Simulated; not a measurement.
# I(V) of Ru(0001) + 1 ML S (hollow) / vacuum / Ru(0001)

Wanted: I(V), the biased transmission and the potential profile of Ru(0001) + 1 ML S (hollow) / vacuum / Ru(0001).

Program: an electronic-structure code. Level of theory: plane-wave DFT, PBE, PAW files; relaxation of a short slab with its outermost layers held, in the first sound run; inputs show where later runs differ. Results are calculated unless marked as measured.

## (1) The starting structure

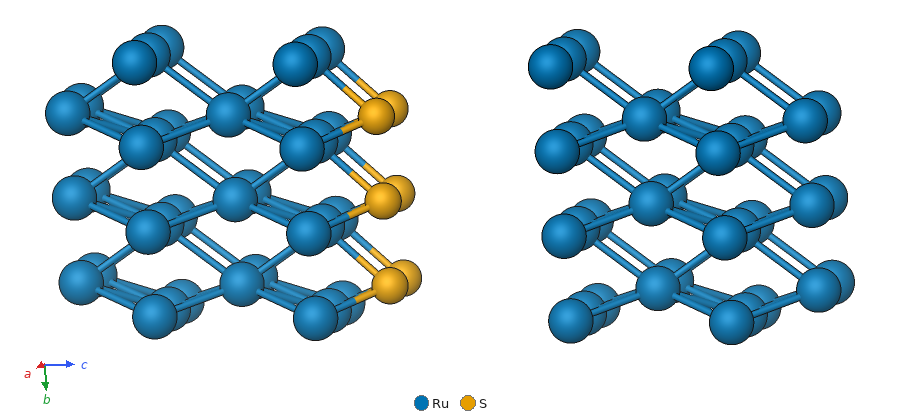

Start, viewed from the side, with the c axis across the page; ruthenium blue, sulfur orange. 2×3×1 cells are drawn. Bonds to atoms that aren't drawn are left out. Some periodic images of atoms are drawn too.

The cell holds 9 atoms: 8 Ru and 1 S. Its edges and angles: a = 2.706 Å, b = 2.706 Å, c = 34.645 Å, α = 90.0°, β = 90.0°, γ = 120.0°. It derives from Ru. Vacuum lies along c.

## (2) Relaxation of a short slab

The distances at the junction aren't known in advance. A short slab of four layers a side finds them cheaply; its lowest layers are held, and so are the top ones, which fixes the distance between the electrodes.

The input, input.yaml:

```yaml
crystal:
  lattice:
    - [2.7058, 0.0, 0.0]
    - [-1.3529, 2.3432915376, 0.0]
    - [0.0, 0.0, 34.6450780027]
  atoms:
    - { symbol: Ru, position: [0.3333333333, 0.6666666667, 0.1731847739] }
    - { symbol: Ru, position: [0.0, 0.0, 0.2349814308] }
    - { symbol: Ru, position: [0.3333333333, 0.6666666667, 0.2967780878] }
    - { symbol: Ru, position: [0.0, 0.0, 0.3585747447] }
    - { symbol: S, position: [0.3333333333, 0.6666666667, 0.4105122235] }
    - { symbol: Ru, position: [0.0, 0.0, 0.5548328684] }
    - { symbol: Ru, position: [0.3333333333, 0.6666666667, 0.6166295253] }
    - { symbol: Ru, position: [0.0, 0.0, 0.6784261822] }
    - { symbol: Ru, position: [0.3333333333, 0.6666666667, 0.7402228392] }
kpoints:
  mp_grid: { grid: [11, 11, 1] }
hamiltonian:
  xc: pbe
scf:
  occupations: { method: fermi_dirac, width: 0.1 }
relax:
  f_tol: 0.03
  max_steps: 80
  constraints: [{ sites: [0, 1, 8, 7] }]
output:
  write_potential: true
  write_density: true
  volumetric_format: npy
```

On the command line:

```sh
dft run input.yaml --threads 4 --pin off --max-ram 15360MiB --backend cpu --events-out ev --progress --plain --runs-dir out
```

Numbers of over 12 decimals in the logs are rounded to 6 here.

Log:

```text
Engine: dft, aarch64-unknown-linux-gnu
Pseudopotentials: kind: paw
Pseudopotential: Ru, paw, valence charge 16, recommended cutoff 420 eV (normal), Ru.paw
Pseudopotential: S, paw, valence charge 6, recommended cutoff 420 eV (normal), S.paw
Functional definition: PBE
  parameter kappa = 0.804
  parameter beta = 0.066725
  exchange = pbe_x(kappa = kappa, mu = beta*pi^2/3)
  correlation = pbe_c(beta = beta)
Crystal: 9 atoms, lattice volume = 219.666 Å³
Basis set: ecut = 420 eV, 4321 PW (Γ), exchange–correlation on 40×40×480 points (8 copies of the dense FFT grid, shifted against one another)
Bands: 81, of which v1, the nominal top of the filled ones, is band 67 counted from 1 (66 counted from 0)
Symmetry: 6 space group operations
Space group: P3m1 (ITA 156), of the structure as read, at distance tolerance 6.0e-5 Å
k-points: 16 of 121 (time reversal used)
Non-local potential: Ru, projectors of the file, l = 0: 3, l = 1: 2, l = 2: 2, l = 3: 1
Non-local potential: S, projectors of the file, l = 0: 2, l = 1: 2, l = 2: 2
PAW form: soft (Blöchl's): semilocal exchange-correlation on the pseudo side does not see the compensation charge
PAW one-centre angular grid: Ru, 590 points (default); XC on 64 Gauss nodes
PAW one-centre angular grid: S, 110 points (default); XC on 64 Gauss nodes
Initial density: superposition of atomic densities (neutral atoms: chi_scale 0, normalization atom), corrected by the library's trained network
Initial wavefunctions: pseudopotential atomic-orbital guess
Functional: x = pbe(κ = 0.804, μ = 0.219515), c = pbe(β = 0.066725)
SCF iter   1: F=—  HF=-47928.555652 eV  |F-HF|=—  |Δ(HF+E_count)|=         —  Δρ=2.89e-2  dr2=1.13e2  ethr=1.77e-3  ⟨swp⟩=8.0  Hψ=5743  notcnv=0  defer=1
preconditioner: auto → LDOS  [metal: Δε(μ)=0.051 eV  Ē_g=5.143 eV  σ=0.100 eV  W_gap=0.13  n_scr=26 (ndim 8)  ℏωp=21.0 eV  f_vac=0.388  D(μ)=9.94/eV (n_scr^D=96)  β→1.0]
SCF iter   2: F=—  HF=-47928.158696 eV  |F-HF|=—  |Δ(HF+E_count)|=   3.97e-1  Δρ=6.57e-3  dr2=4.41e-1  ethr=1.77e-3  ⟨swp⟩=2.0  Hψ=1620  notcnv=0  defer=4
SCF iter   3: F=—  HF=-47928.154176 eV  |F-HF|=—  |Δ(HF+E_count)|=   4.52e-3  Δρ=3.16e-3  dr2=3.63e-2  ethr=3.29e-4  ⟨swp⟩=2.0  Hψ=1841  notcnv=0  defer=4
SCF iter   4: F=—  HF=-47928.149090 eV  |F-HF|=—  |Δ(HF+E_count)|=   5.09e-3  Δρ=6.08e-4  dr2=3.26e-3  ethr=2.71e-5  ⟨swp⟩=2.7  Hψ=2054  notcnv=0  defer=4
SCF iter   5: F=—  HF=-47928.148964 eV  |F-HF|=—  |Δ(HF+E_count)|=   1.26e-4  Δρ=1.70e-4  dr2=3.05e-4  ethr=2.43e-6  ⟨swp⟩=2.7  Hψ=2108  notcnv=0  defer=4
SCF iter   6: F=—  HF=-47928.148978 eV  |F-HF|=—  |Δ(HF+E_count)|=   1.39e-5  Δρ=6.63e-5  dr2=5.85e-5  ethr=2.28e-7  ⟨swp⟩=2.1  Hψ=1821  notcnv=0  defer=4
SCF iter   7: F=-47928.148971 eV  HF=-47928.148977 eV  |F-HF|=6.60e-6  |Δ(HF+E_count)|=   6.62e-7  Δρ=3.00e-5  dr2=9.78e-6  ethr=1.68e-8  ⟨swp⟩=13.1  Hψ=12899  notcnv=0
SCF 1 converged in 7 iterations: F = -47928.148971 eV  dr2 = 9.78e-6
  Residual-converged pass: ⟨swp⟩=1.0  Hψ=1360  notcnv=0  max |occ|·‖R‖ = 7.1e-9 eV (tolerance 1.0e-8 eV)  dr2=9.78e-6  dr2_onsite=8.22e-8  max |Δocc| = 1.3e-10
  greatest PAW one-centre occupation: 0.998 electrons in one spin orbital (limit 2), on the Ru atom at site 8 (counted from 0), in its partial waves of l = 0
relax step   1: F+E_penalty+E_count = -47928.14897067 eV  Δ(F+E_penalty+E_count) = +0.000e0 eV  max|allowed force component| = 1.057e0 eV/Å  Δτ_max = 0.0000 Å  (7 SCF iters, dr2 threshold 2.25e-5 eV, accepted)
Initial density: handed on by an earlier stage of this run
Initial wavefunctions: those handed on with the density
iter 1 solved again at ethr=2.63e-4 eV; its pass at ethr=3.10e-3 eV (dr2=3.52e-1 eV) is discarded
SCF iter   1: F=—  HF=-47928.221131 eV  |F-HF|=—  |Δ(HF+E_count)|=         —  Δρ=8.77e-3  dr2=2.81e-1  ethr=2.63e-4  ⟨swp⟩=2.0  Hψ=4833  notcnv=0  defer=5
preconditioner: auto → LDOS  [metal: Δε(μ)=0.007 eV  Ē_g=5.120 eV  σ=0.100 eV  W_gap=0.02  n_scr=26 (ndim 8)  ℏωp=21.0 eV  f_vac=0.382  D(μ)=9.91/eV (n_scr^D=96)  β→1.0]
SCF iter   2: F=—  HF=-47928.207369 eV  |F-HF|=—  |Δ(HF+E_count)|=   1.38e-2  Δρ=3.61e-3  dr2=5.24e-2  ethr=2.09e-4  ⟨swp⟩=2.1  Hψ=2382  notcnv=0  defer=5
SCF iter   3: F=—  HF=-47928.200869 eV  |F-HF|=—  |Δ(HF+E_count)|=   6.50e-3  Δρ=1.73e-3  dr2=1.05e-2  ethr=3.91e-5  ⟨swp⟩=2.4  Hψ=2498  notcnv=0  defer=5
SCF iter   4: F=—  HF=-47928.198161 eV  |F-HF|=—  |Δ(HF+E_count)|=   2.71e-3  Δρ=3.44e-4  dr2=5.25e-4  ethr=7.83e-6  ⟨swp⟩=2.9  Hψ=2432  notcnv=0  defer=5
SCF iter   5: F=—  HF=-47928.198067 eV  |F-HF|=—  |Δ(HF+E_count)|=   9.31e-5  Δρ=8.43e-5  dr2=7.41e-5  ethr=3.92e-7  ⟨swp⟩=2.6  Hψ=2354  notcnv=0  defer=5
SCF iter   6: F=-47928.198065 eV  HF=-47928.198069 eV  |F-HF|=3.75e-6  |Δ(HF+E_count)|=   1.65e-6  Δρ=3.92e-5  dr2=8.26e-6  ethr=5.21e-8  ⟨swp⟩=13.7  Hψ=13249  notcnv=0
SCF 2 converged in 6 iterations: F = -47928.198065 eV  dr2 = 8.26e-6
  Residual-converged pass: ⟨swp⟩=1.0  Hψ=1360  notcnv=0  max |occ|·‖R‖ = 7.1e-9 eV (tolerance 1.0e-8 eV)  dr2=8.26e-6  dr2_onsite=8.36e-8  max |Δocc| = 1.3e-10
  greatest PAW one-centre occupation: 0.998 electrons in one spin orbital (limit 2), on the Ru atom at site 5 (counted from 0), in its partial waves of l = 0
relax step   2: F+E_penalty+E_count = -47928.19806534 eV  Δ(F+E_penalty+E_count) = -4.909e-2 eV  max|allowed force component| = 4.291e-1 eV/Å  Δτ_max = 0.1519 Å  (6 SCF iters, dr2 threshold 6.99e-5 eV, accepted)
SCF iter   1: F=—  HF=-47928.221984 eV  |F-HF|=—  |Δ(HF+E_count)|=         —  Δρ=3.85e-3  dr2=1.22e-1  ethr=4.42e-4  ⟨swp⟩=4.1  Hψ=3072  notcnv=0  defer=5
preconditioner: auto → LDOS  [metal: Δε(μ)=0.033 eV  Ē_g=5.133 eV  σ=0.100 eV  W_gap=0.08  n_scr=26 (ndim 8)  ℏωp=21.0 eV  f_vac=0.385  D(μ)=10.14/eV (n_scr^D=96)  β→1.0]
SCF iter   2: F=—  HF=-47928.217791 eV  |F-HF|=—  |Δ(HF+E_count)|=   4.19e-3  Δρ=1.62e-3  dr2=1.23e-2  ethr=9.14e-5  ⟨swp⟩=2.0  Hψ=2046  notcnv=0  defer=5
SCF iter   3: F=—  HF=-47928.217157 eV  |F-HF|=—  |Δ(HF+E_count)|=   6.34e-4  Δρ=1.25e-3  dr2=6.12e-3  ethr=9.20e-6  ⟨swp⟩=2.9  Hψ=2435  notcnv=0  defer=5
SCF iter   4: F=—  HF=-47928.216029 eV  |F-HF|=—  |Δ(HF+E_count)|=   1.13e-3  Δρ=4.43e-4  dr2=5.44e-4  ethr=4.56e-6  ⟨swp⟩=2.4  Hψ=1996  notcnv=0  defer=5
SCF iter   5: F=—  HF=-47928.215876 eV  |F-HF|=—  |Δ(HF+E_count)|=   1.53e-4  Δρ=1.25e-4  dr2=4.97e-5  ethr=4.06e-7  ⟨swp⟩=2.2  Hψ=2297  notcnv=0  defer=5
SCF iter   6: F=-47928.215862 eV  HF=-47928.215863 eV  |F-HF|=1.72e-6  |Δ(HF+E_count)|=   1.23e-5  Δρ=2.44e-5  dr2=2.40e-6  ethr=8.59e-9  ⟨swp⟩=13.8  Hψ=14356  notcnv=0
SCF 3 converged in 6 iterations: F = -47928.215862 eV  dr2 = 2.40e-6
relax step   3: F+E_penalty+E_count = -47928.21586164 eV  Δ(F+E_penalty+E_count) = -1.780e-2 eV  max|allowed force component| = 9.955e-2 eV/Å  Δτ_max = 0.0820 Å  (6 SCF iters, dr2 threshold 1.15e-5 eV, accepted)
SCF iter   1: F=—  HF=-47928.216450 eV  |F-HF|=—  |Δ(HF+E_count)|=         —  Δρ=4.86e-4  dr2=2.42e-3  ethr=7.78e-6  ⟨swp⟩=2.1  Hψ=2272  notcnv=0  defer=5
preconditioner: auto → LDOS  [metal: Δε(μ)=0.011 eV  Ē_g=5.136 eV  σ=0.100 eV  W_gap=0.03  n_scr=26 (ndim 8)  ℏωp=21.0 eV  f_vac=0.385  D(μ)=10.11/eV (n_scr^D=96)  β→1.0]
SCF iter   2: F=—  HF=-47928.216415 eV  |F-HF|=—  |Δ(HF+E_count)|=   3.50e-5  Δρ=2.17e-4  dr2=2.89e-4  ethr=1.80e-6  ⟨swp⟩=2.1  Hψ=1843  notcnv=0  defer=5
SCF iter   3: F=—  HF=-47928.216388 eV  |F-HF|=—  |Δ(HF+E_count)|=   2.75e-5  Δρ=1.61e-4  dr2=1.27e-4  ethr=2.16e-7  ⟨swp⟩=3.0  Hψ=2619  notcnv=0  defer=5
SCF iter   4: F=—  HF=-47928.216354 eV  |F-HF|=—  |Δ(HF+E_count)|=   3.36e-5  Δρ=3.85e-5  dr2=4.74e-6  ethr=9.51e-8  ⟨swp⟩=2.2  Hψ=1890  notcnv=0  defer=5
SCF iter   5: F=—  HF=-47928.216621 eV  |F-HF|=—  |Δ(HF+E_count)|=   2.67e-4  Δρ=8.69e-6  dr2=6.65e-7  ethr=3.54e-9  ⟨swp⟩=3.2  Hψ=2601  notcnv=0  defer=5
SCF iter   6: F=-47928.216620 eV  HF=-47928.216621 eV  |F-HF|=4.62e-8  |Δ(HF+E_count)|=   7.32e-9  Δρ=3.11e-6  dr2=7.76e-8  ethr=7.46e-11  ⟨swp⟩=11.9  Hψ=10835  notcnv=0
SCF 4 converged in 6 iterations: F = -47928.216620 eV  dr2 = 7.76e-8
relax step   4: F+E_penalty+E_count = -47928.21662048 eV  Δ(F+E_penalty+E_count) = -7.588e-4 eV  max|allowed force component| = 2.627e-2 eV/Å  Δτ_max = 0.0066 Å  (6 SCF iters, accepted)
NSCF: frozen V_eff on 16 k-points
the band table was solved once a step of the walk had ended and its energy, with any forces and stress, was formed, with the checks that follow a solve (5929 applications of the Hamiltonian). They found nothing against the state; the energy, forces and stress were not computed again (output.eigenvalues in the input reference)
WARN: The output density's exchange-correlation potential varies sharply where the density is thin. Do not read a vacuum level from v_tot or v_xc, or from such a field of the output density. On a cell that repeats whose density bears no net charge and no dipole along the vacuum's axis use v_es (v_loc + v_h of the components); under efield.dipole_correction with no amplitude use v_es + v_field, which holds any externa [...]
SCF converged after 6 iterations
Free energy (F): -47928.216620 eV
Harris-Foulkes:  -47928.216621 eV  (|F-HF|=4.62e-8)
Internal energy: -47927.888210 eV  (E = F + TS)
E sigma→0 (E₀):  -47928.052415 eV
Entropy (-TS):   -0.328411 eV (-36.490 meV/atom)
Fermi energy:    10.219936 eV
--- Per-component energies (eV) ---
  E_band       = -2102.891256
  E_kinetic    = 4218.897121
  E_local      = -173929.415241  (includes V_loc(G=0)·N_el)
  E_nonlocal   = 2777.264063
  E_hartree    = 84303.591491
  E_xc         = -1618.062618
  E_vxc        = -1996.502860  (∫ρ·V_xc dr)
  E_paw        = -28287.456724  (= ΣΔE_a)
  E_vpaw       = -1780.362150  (= ΣTr[D̂ρ^β])
  E_aug_tail   = -0.001513  (compensation charges beyond the density's cutoff)
  E_ewald      = 64607.295211
  E_smearing   = -0.328411  (= −TS)
  E_closure    = -0.000000  (closes the sum)
  Σ components = -47928.216620   (vs F -47928.216620, Δ=0.00e0)
--- Forces (eV/Å), atoms counted from 1 ---
  atom   1  Ru    -0.00000000     0.00000000     0.64001864
  atom   2  Ru     0.00000000     0.00000000    -0.62300105
  atom   3  Ru     0.00000000    -0.00000000    -0.02627488
  atom   4  Ru     0.00000000     0.00000000     0.02074201
  atom   5  S     -0.00000000    -0.00000000    -0.00300635
  atom   6  Ru     0.00000000    -0.00000000    -0.00868996
  atom   7  Ru     0.00000000    -0.00000000     0.02023309
  atom   8  Ru     0.00000000     0.00000000     0.51162884
  atom   9  Ru     0.00000000     0.00000000    -0.53162111
  max |Σ_I F_I| component: 2.92e-5 eV/Å
--- Band table (eV; the first three rows and the last of 16) ---
  k-point 0: bands = [... 63 lower, 8.8660, 8.8660, 8.8799, 9.3998, 9.3998, 9.7738, 9.7738, 10.2940, ... 10 higher]
  k-point 1: bands = [... 63 lower, 8.5485, 8.7814, 8.9136, 9.1899, 9.3353, 9.6037, 9.7006, 9.7637, ... 10 higher]
  k-point 2: bands = [... 63 lower, 8.7016, 8.7055, 9.0058, 9.1837, 9.2068, 9.2070, 9.5256, 9.6972, ... 10 higher]
  k-point 15: bands = [... 63 lower, 9.5432, 9.6509, 10.6890, 10.8038, 10.8189, 10.8559, 10.8687, 10.9744, ... 10 higher]
--- Relaxed structure (4 steps of the walk, 4 accepted, 0 SCFs on fresh bases) ---
  F+E_penalty+E_count = -47928.21662048 eV   max|allowed force component| = 2.627e-2 eV/Å
  atoms:
    - { symbol: Ru, position: [0.333333, 0.666667, 0.1731847739] }
    - { symbol: Ru, position: [0, -3.0839528462168923e-17, 0.2349814308] }
    - { symbol: Ru, position: [0.333333, 0.666667, 0.296606] }
    - { symbol: Ru, position: [0, -3.0839528462168923e-17, 0.361675] }
    - { symbol: S, position: [0.333333, 0.666667, 0.412030] }
    - { symbol: Ru, position: [0, -3.083952846216892e-17, 0.555926] }
    - { symbol: Ru, position: [0.333333, 0.666667, 0.615968] }
    - { symbol: Ru, position: [0, -3.0839528462168923e-17, 0.6784261822] }
    - { symbol: Ru, position: [0.333333, 0.666667, 0.740223] }
```

It took 31 s on 4 threads of Arm Neoverse V1, shared host; peak memory 0.78 GiB.

The steps of the relaxation:

| step | energy less that of the first step (eV) | largest force component (eV/Å) |
| --- | --- | --- |
| 1 | 0.0000 | 1.0573 |
| 2 | -0.0491 | 0.4291 |
| 3 | -0.0669 | 0.0995 |
| 4 | -0.0676 | 0.0263 |

The run keeps the 6 symmetry operations that it works with, so distortions that break them were not tested.

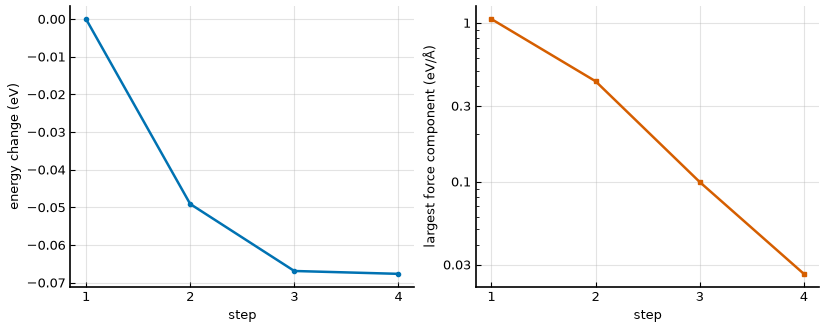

Energy and largest force along the relaxation.

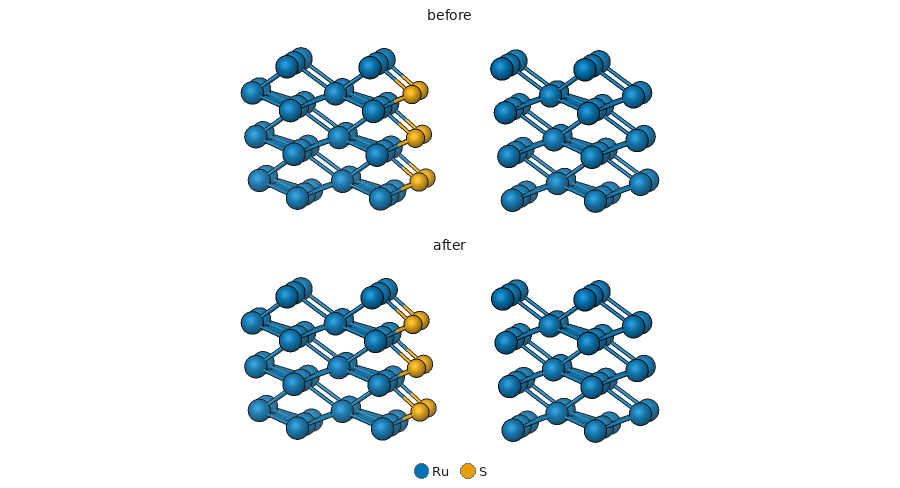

The structure before and after the relaxation, drawn at the same scale. Bonds to atoms that aren't drawn are left out.

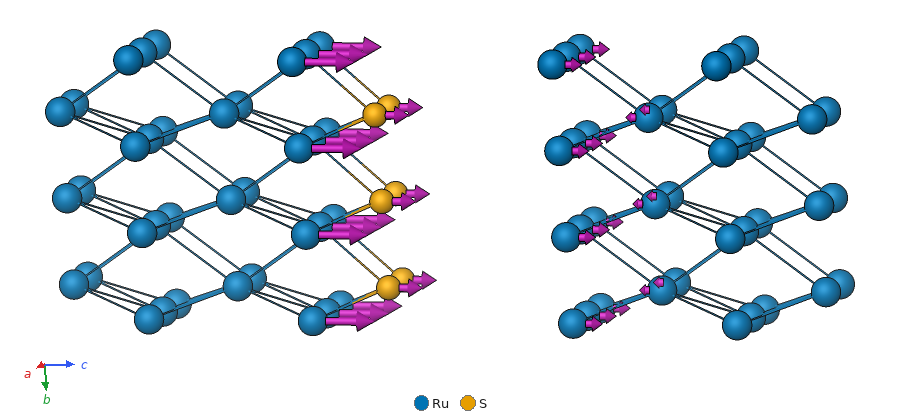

Displacements in the relaxation, exaggerated; the longest in the cell stands for 0.11 Å. Bonds to atoms that aren't drawn are left out. 2×3×1 cells are drawn. Some periodic images of atoms are drawn too.

The atoms that moved most (Å):

| atom | dx | dy | dz | length |
| --- | --- | --- | --- | --- |
| Ru4 | 0.000 | 0.000 | 0.107 | 0.107 |
| S5 | 0.000 | 0.000 | 0.053 | 0.053 |
| Ru6 | 0.000 | 0.000 | 0.038 | 0.038 |
| Ru7 | 0.000 | 0.000 | -0.023 | 0.023 |
| Ru3 | 0.000 | 0.000 | -0.006 | 0.006 |

This step gave:

```
free energy             : -47928.2166 eV
energy at zero smearing : -47928.0524 eV
Fermi energy            : 10.22 eV
```

The largest force component on a free atom ends at 0.026 eV/Å, under the tolerance of 0.03, after 4 steps.

(Part 1 of 2 ends here.)

[Logs are printed without paths, hosts, clocks, repeated set-up lines and the standing remarks that a program may print on its own settings, such as how far it seeks lower states.]

[Hosts, paths, dates, database ids (printed as entryN), source tags and the programs' standing remarks are cut or masked in the printed files.]
